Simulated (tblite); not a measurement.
# C2H3Se− (SMILES C=C[Se-]): levels of theory compared

Aim: a comparison of 3 runs (GFN2-xTB, GFN1-xTB, IPEA1-xTB) of C2H3Se−. 

The results are computed with tblite 0.8.0.

5 further runs of the same task are left out: 5 set aside as unsound or not needed.

### Step 1. Starting point

The species is C2H3Se− (6 atoms), meant as a singlet with charge -1. As SMILES, `C=C[Se-]`. The C1–H5 distance was set to 1.623 Å, away from the relaxed value. At this shape a bond of the SMILES string is far longer than usual.

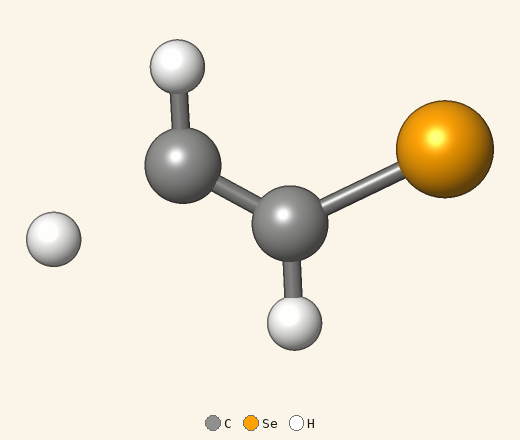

The structure, seen from a chosen angle (carbon grey, selenium orange, hydrogen white).

### Step 2. Energy and gradient at GFN2-xTB (run 1)

The input, xtb_job.py:

```python
import json
import numpy as np
from ase import Atoms
from ase.units import Bohr
from tblite.ase import TBLite
from ase.units import Hartree
from ase.units import Debye

atoms = Atoms(["C", "C", "Se", "H", "H", "H"], positions=Bohr * np.array([
    [-0.336609, -0.577748, -0.893763],
    [1.147185, -0.737071, 1.112276],
    [3.148518, -3.526836, 1.972404],
    [-0.505513, -2.111072, -2.220615],
    [-1.993548, 1.939577, -1.462194],
    [1.301349, 0.817834, 2.439241],
]))
start = atoms.get_positions()

atoms.calc = TBLite(method="GFN2-xTB", charge=-1, accuracy=0.1, verbosity=0)
print(f"Energy: {atoms.get_potential_energy() / Hartree:.6f} Eh")
print(f"Dipole: {np.linalg.norm(atoms.get_dipole_moment()) / Debye:.4f} D")
print("Charges:", np.round(atoms.get_charges(), 4))
print("Forces (eV/angstrom):")
for a, F in zip(atoms, atoms.get_forces()):
    print(f"{a.symbol:<2} {F[0]:11.6f} {F[1]:11.6f} {F[2]:11.6f}")
json.dump(dict(energy=atoms.get_potential_energy(), forces=atoms.get_forces().tolist(), dipole=atoms.get_dipole_moment().tolist(), charges=atoms.get_charges().tolist(),
               symbols=atoms.get_chemical_symbols(), start=start.tolist(), final=atoms.positions.tolist()), open("results.json", "w"))
```

Started as:

```console
$ python xtb_job.py
```

Output:

```text
Energy: -9.126786 Eh
Dipole: 11.3515 D
Charges: [-0.0547  0.1098 -0.9177  0.0379 -0.1781  0.0028]
Forces (eV/angstrom):
C    -1.039821    2.047802   -0.010363
C    -0.712454    0.838310   -0.428501
Se   -0.041589   -0.079137   -0.112183
H    -0.350557    0.459904   -0.179521
H     2.095312   -3.210239    0.701333
H     0.049109   -0.056640    0.029235
```

It took 0.25 s on 1 thread of Intel Xeon at 2.70GHz, shared host.

### Step 3. Energy and forces at GFN1-xTB (run 2)

The input, run.py:

```python
import json
import numpy as np
from tblite.interface import Calculator

symbols = ["C", "C", "Se", "H", "H", "H"]
numbers = np.array([6, 6, 34, 1, 1, 1])
positions = np.array([
    [-0.178126, -0.305731, -0.472959],
    [0.607064, -0.390041, 0.588591],
    [1.666124, -1.866321, 1.043751],
    [-0.267506, -1.117131, -1.175099],
    [-1.054940, 1.026380, -0.773760],
    [0.688644, 0.432779, 1.290791],
]) / 0.52917721  # angstrom to bohr

calc = Calculator("GFN1-xTB", numbers, positions, charge=-1, uhf=0)
calc.set("accuracy", 0.1)
wfn = calc.singlepoint()

print(f"total energy: {wfn.get('energy') * 627.5095:.8f} kcal/mol")
eps = np.atleast_2d(wfn.get("orbital-energies")) * 27.211386
occ = np.atleast_2d(wfn.get("orbital-occupations"))
filled = occ.sum(axis=0) if eps.shape[0] == 1 else occ[0]
homo = np.nonzero(filled > 0.5)[0].max()
print(f"HOMO {eps[0, homo]:.4f} eV")
if homo + 1 < eps.shape[1]:
    print(f"LUMO {eps[0, homo + 1]:.4f} eV, gap {eps[0, homo + 1] - eps[0, homo]:.4f} eV")
mu = wfn.get("dipole") * 2.541746
print(f"dipole: {np.linalg.norm(mu):.4f} D, components " + " ".join(f"{c:.4f}" for c in mu))
q = wfn.get("charges")
g = wfn.get("gradient")
print("atom     charge      dE/dx        dE/dy        dE/dz   (Eh/bohr)")
for i, s in enumerate(symbols):
    print(f"{s:<2}{i + 1:<3} {q[i]:9.4f} {g[i, 0]:12.7f} {g[i, 1]:12.7f} {g[i, 2]:12.7f}")
print(f"gradient norm {np.linalg.norm(g):.6f} Eh/bohr")
out = {k: np.asarray(wfn.get(k)).tolist() for k in ("energy", "gradient", "charges", "dipole", "orbital-energies", "orbital-occupations")}
out.update(symbols=symbols, positions=(positions * 0.529177210903).tolist())
json.dump(out, open("results.json", "w"))
```

Started as:

```console
$ python run.py
```

Output:

```text
------------------------------------------------------------
  cycle        total energy    energy error   density error
------------------------------------------------------------
      1     -9.189368236435  -9.2810316E+00   5.7406265E-01
      2     -9.252880216322  -6.3511980E-02   3.6407509E-01
      3     -9.254715521694  -1.8353054E-03   1.5729415E-01
      4     -9.258360802414  -3.6452807E-03   1.5652553E-02
      5     -9.258534769967  -1.7396755E-04   3.0149111E-03
      6     -9.258538390160  -3.6201933E-06   5.2545295E-04
      7     -9.258538514509  -1.2434822E-07   5.9856680E-05
      8     -9.258538514679  -1.7037216E-10   1.9503218E-05
      9     -9.258538514821  -1.4166091E-10   7.1263471E-06
     10     -9.258538514830  -9.4466657E-12   1.7731303E-06
------------------------------------------------------------

 total:                                   0.005 sec
total energy: -5809.82087417 kcal/mol
HOMO -2.5099 eV
LUMO 0.0454 eV, gap 2.5553 eV
dipole: 6.3447 D, components -3.7468 4.7290 -1.9629
atom     charge      dE/dx        dE/dy        dE/dz   (Eh/bohr)
C 1     -0.1815    0.0391432   -0.0562219    0.0156140
C 2     -0.0433   -0.0126788    0.0043996   -0.0147553
Se3     -0.4993    0.0047015   -0.0030420    0.0044443
H 4     -0.0353    0.0071623   -0.0053302    0.0065042
H 5     -0.1780   -0.0412372    0.0661622   -0.0116899
H 6     -0.0626    0.0029090   -0.0059678   -0.0001173
gradient norm 0.108474 Eh/bohr
```

Run time: 0.28 s. Hardware: 1 thread of Intel Xeon at 2.70GHz, shared host.

### Step 4. Energy and forces at IPEA1-xTB (run 3)

The input, job.py:

```python
import json
import numpy as np
from tblite.interface import Calculator

symbols = ["C", "C", "Se", "H", "H", "H"]
numbers = np.array([6, 6, 34, 1, 1, 1])
positions = np.array([
    [-0.178126, -0.305731, -0.472959],
    [0.607064, -0.390041, 0.588591],
    [1.666124, -1.866321, 1.043751],
    [-0.267506, -1.117131, -1.175099],
    [-1.054940, 1.026380, -0.773760],
    [0.688644, 0.432779, 1.290791],
]) / 0.529177210903  # angstrom to bohr

xtb = Calculator("IPEA1-xTB", numbers, positions, charge=-1, uhf=0)
xtb.set("verbosity", 0)
xtb.set("accuracy", 0.1)
xtb.add("spin-polarization", 1.0)
wfn = xtb.singlepoint()

print(f"E(total): {wfn.get('energy') * 27.211386:.8f} eV")
eps = np.atleast_2d(wfn.get("orbital-energies")) * 27.211386
occ = np.atleast_2d(wfn.get("orbital-occupations"))
filled = occ.sum(axis=0) if eps.shape[0] == 1 else occ[0]
homo = np.nonzero(filled > 0.5)[0].max()
print(f"HOMO {eps[0, homo]:.4f} eV")
if homo + 1 < eps.shape[1]:
    print(f"LUMO {eps[0, homo + 1]:.4f} eV, gap {eps[0, homo + 1] - eps[0, homo]:.4f} eV")
mu = wfn.get("dipole") * 2.541746
print(f"|mu|: {np.linalg.norm(mu):.4f} D, components " + " ".join(f"{c:.4f}" for c in mu))
q = wfn.get("charges")
g = wfn.get("gradient")
print("atom     charge      dE/dx        dE/dy        dE/dz   (Eh/bohr)")
for i, s in enumerate(symbols):
    print(f"{s:<2}{i + 1:<3} {q[i]:9.4f} {g[i, 0]:12.7f} {g[i, 1]:12.7f} {g[i, 2]:12.7f}")
print(f"gradient norm {np.linalg.norm(g):.6f} Eh/bohr")
out = {k: np.asarray(wfn.get(k)).tolist() for k in ("energy", "gradient", "charges", "dipole", "orbital-energies", "orbital-occupations")}
out.update(symbols=symbols, positions=(positions * 0.529177210903).tolist())
json.dump(out, open("results.json", "w"))
```

Started as:

```console
$ python job.py
```

Output:

```text
E(total): -274.86034098 eV
HOMO -7.0682 eV
LUMO -2.3660 eV, gap 4.7023 eV
|mu|: 11.9677 D, components -7.2522 8.5134 -4.2609
atom     charge      dE/dx        dE/dy        dE/dz   (Eh/bohr)
C 1     -0.0638    0.0368715   -0.0713849    0.0013494
C 2      0.0354    0.0244283   -0.0345265    0.0104882
Se3     -0.9216   -0.0054813    0.0125506    0.0010632
H 4      0.0155    0.0105385   -0.0112142    0.0072202
H 5     -0.0787   -0.0665041    0.1022147   -0.0220078
H 6      0.0133    0.0001472    0.0023603    0.0018868
gradient norm 0.155556 Eh/bohr
```

Wall time 0.25 s (1 thread of Intel Xeon at 2.70GHz, shared host).

### Step 5. The series

| run | level | spin polarization | energy (Eh) | largest force (eV/Å) | wall time |
| --- | --- | --- | --- | --- | --- |
| 1 | GFN2-xTB | – | -9.126786 | 3.897 | 0.25 s |
| 2 | GFN1-xTB | – | -9.258539 | 4.054 | 0.28 s |
| 3 | IPEA1-xTB | 1 | -10.100931 | 6.372 | 0.25 s |

### Step 6. Summary of results

```
                       quantity         value
            run 3: total energy  -10.10093 Eh
             run 3: HOMO energy      -7.07 eV
             run 3: LUMO energy      -2.37 eV
           run 3: HOMO–LUMO gap       4.70 eV
run 3: largest force on an atom    6.372 eV/Å
```

Force-field and semi-empirical energies have zeros of their own, so their totals don't compare. All runs together took 0.78 s, the longest 0.28 s.
